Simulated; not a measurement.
**Run report: Si₂CO, geometry relaxation**

The run: geometry relaxation of Si₂CO (slab, 4 atoms in the cell). Method and program: DFT PBE+D3(BJ), scalar-relativistic, plane waves, PAW, PAW set soft_1.

The input holds or restrains some coordinates. Forces given for the steps count only the free coordinates.

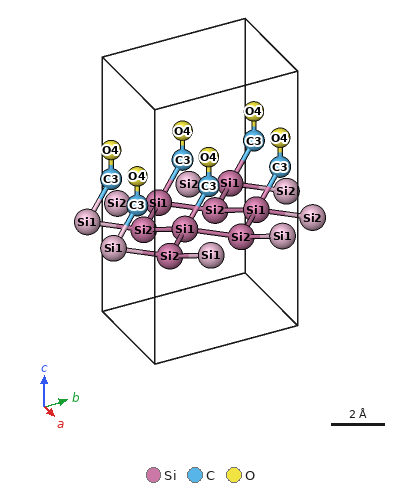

Figure 1. The input geometry (ball-and-stick view of the 2 × 2 repeat of the cell, with the vacuum cut short, seen slightly off an axis; neighbours outside the cell are drawn fainter; atoms are numbered from 1 in the order of the input). An atom can appear more than once, as a periodic image.

## Input
```yaml
crystal:
  lattice:
    - [3.8475254748, 0.0, 0.0]
    - [-1.9237627374, 3.3320548028, 0.0]
    - [0.0, 0.0, 17.1207979143]
  atoms:
    - { symbol: Si, position: [0.3333333333, 0.6666666667, 0.2611325673] }
    - { symbol: Si, position: [0.6666666667, 0.3333333333, 0.2336339708] }
    - { symbol: C, position: [0.3333333333, 1.0, 0.3452407968] }
    - { symbol: O, position: [0.3333333333, 1.0, 0.4124105634] }
basis:
  ecutwfc: 420
kpoints:
  mp_grid: { grid: [9, 9, 1] }
hamiltonian:
  xc: pbe
  pseudopotentials: { kind: paw, paw: { folder: soft_1 } }
  dispersion: d3bj
scf:
  occupations: { method: gaussian, width: 0.1 }
output:
  forces: true
  eigenvalues: true
relax:
  adjacent_minimum: "off"
  f_tol: 0.025
  max_steps: 30
  constraints: [{ sites: [] }, { sites: [2, 3], fix: xy }]
efield:
  axis: 3
  dipole_correction: true
  ramp_width: 0.04
```

Hardware: 1 thread of Arm Neoverse V1, 24 GiB of memory available, shared host.

Run as:
```bash
dft run input.yaml --threads 1 --pin off --max-ram 3072MiB --backend cpu --events-out ev --progress --plain --runs-dir out
```

## Output
```
Error: invalid value for `relax.constraints`: `sites: []` names no atom of the resolved cell
```

## What the run reported

```csv
quantity,value
outcome,refused by the program
```

## What went wrong

The program refused the input: “invalid value for `relax.constraints`: `sites: []` names no atom of the resolved cell”

Timing: the PBE+D3(BJ) relaxation behind this (4 atoms in its input) lasted 0.06 s of wall time on one thread of Arm Neoverse V1. The machine was shared with other jobs. The program was a development build.
